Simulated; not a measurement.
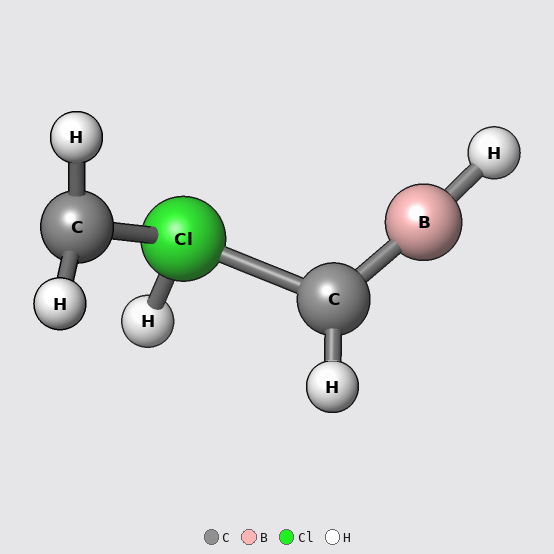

Charge +1, singlet. The geometry was computed by an optimisation with PBE0-D4/def2-TZVP. No frequency run is at hand to confirm it as a minimum. Properties computed with RKS PBE0-D4/def2-TZVPP.

**Estimate the dispersion correction.**

−11.8 kJ/mol.

**What is the HOMO–LUMO gap?**

4.20 eV.

**What is the HOMO energy (Kohn–Sham orbital)?**

−12.20 eV.

Timing: the PBE0-D4/def2-TZVPP run behind this (9 atoms in its input) took 2.4 s on 2 threads of AMD EPYC 7B13. The host was shared, so the time is rough. The program was a development build.
